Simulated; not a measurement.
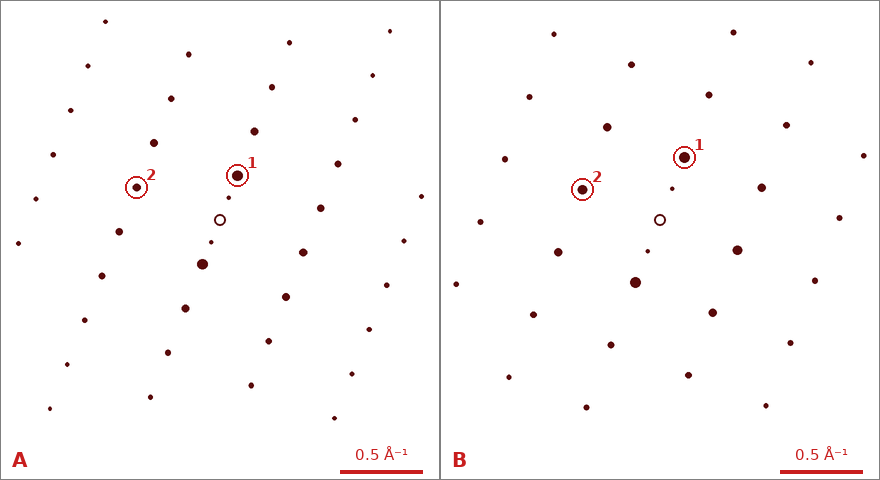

Kinematic electron diffraction patterns (300 kV, B = 0.5 Å², same scale) along [1-10] of the run's own cell, for the start and the end of one relaxation of BaZrO with DFT PBE, scalar-relativistic, plane waves, PAW. k mesh 12×12×4. The start is a generated model structure, and the relaxation ends in the nearest stationary point of its symmetry, not necessarily the ground state. Spot 1 is 0 0 -4 and spot 2 is 1 1 0 in both.

Start structure:

```yaml
crystal:
  lattice:
    - [3.91693, 0.00000, 0.00000]
    - [-1.95847, 3.39216, 0.00000]
    - [0.00000, 0.00000, 9.71094]
  atoms:
    - { symbol: Ba, position: [0.00000, 0.00000, 0.00000] }
    - { symbol: Ba, position: [0.00000, 0.00000, 0.50000] }
    - { symbol: Zr, position: [0.33333, 0.66667, 0.75000] }
    - { symbol: Zr, position: [0.66667, 0.33333, 0.25000] }
    - { symbol: O, position: [0.33333, 0.66667, 0.25000] }
    - { symbol: O, position: [0.66667, 0.33333, 0.75000] }
```

**Which pattern belongs to the start structure, and which to the relaxed one?**

B is the start: its cell gives d(1) = 2.428 Å, d(2) = 1.958 Å and an angle of 90.0°. A is the relaxed structure, with d(1) = 3.426 Å (+41.1 %), d(2) = 1.821 Å (-7.0 %) and 90.0°.

**Name reflections whose intensity changes strongly on relaxation.**

1 1 0 goes from 66 to 31 % of the strongest spot; 2 2 0 goes from 10 to 4.6 % of the strongest spot; 2 2 -4 goes from 8.1 to 4 % of the strongest spot.

**What did the relaxation do to the structure and the energy?**

The volume changed by +22.0 % to 26.24 Å³ an atom; the fractional coordinates hardly changed; the space group stayed P6_3/mmc (No. 194); the free energy fell by 380 meV an atom. Relaxed cell: a = 3.643 Å, b = 3.643 Å, c = 13.703 Å, α = 90.00°, β = 90.00°, γ = 120.00°.

The PBE cell relaxation behind this (6 atoms in its input) took 6.7 min (wall time) on one thread of Arm Neoverse V1, with a peak memory of 0.52 GiB. The command was `dft run input.yaml --threads 1 --pin off --max-ram 2560MiB --backend cpu --events-out ev --progress --plain --runs-dir out`. The host was shared, so the time is rough. The program was a development build.
